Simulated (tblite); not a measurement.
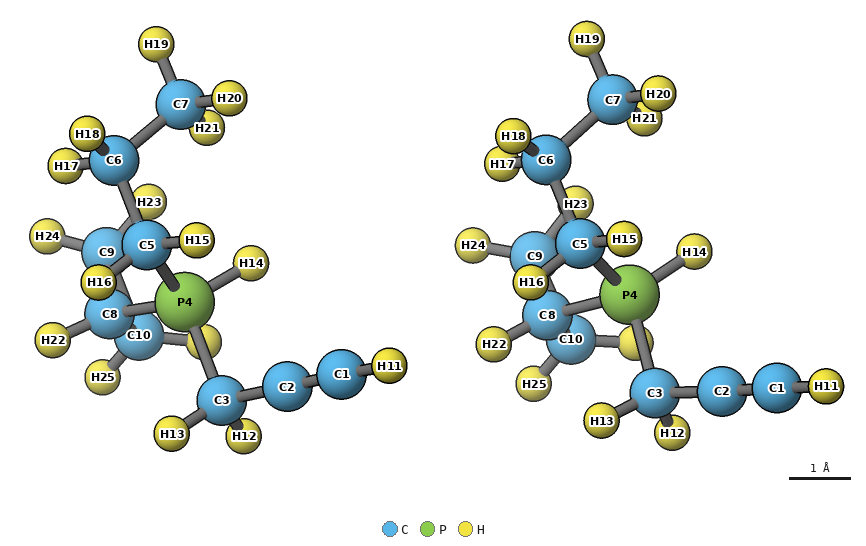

Two geometries of C9H16P (charge +1), drawn at one scale. One is the start of a relaxation, the other its converged end. A ball-and-stick model, seen from a free direction.

All numbers below come from tblite 0.8.0, GFN2-xTB geometry optimisation, gas phase. 

**Which geometry has the lower energy?**

The left one is the relaxed one. The atom that moves furthest after the best rigid fit is an H atom (0.35 Å). By element the largest moves are H 0.35 Å, P 0.24 Å, C 0.23 Å. Near-neighbour distances that change, for instance: H–P 1.417 → 1.379 Å, C–P 1.786 → 1.822 Å, C–C 1.511 → 1.488 Å, C–P 1.815 → 1.794 Å. Among the angles between lasting bonds that change: C–P–H 115.6° → 105.9°, C–P–C 104.0° → 112.6°, C–P–C 103.6° → 111.3°. Over 87 geometry steps the energy falls by 25.9 kJ/mol.

Run time: the GFN2-xTB geometry optimisation behind this (26 atoms in its input) took 0.95 s of wall time on one thread of Arm Neoverse V1, with a peak memory of 0.18 GiB. The host was shared with other jobs.
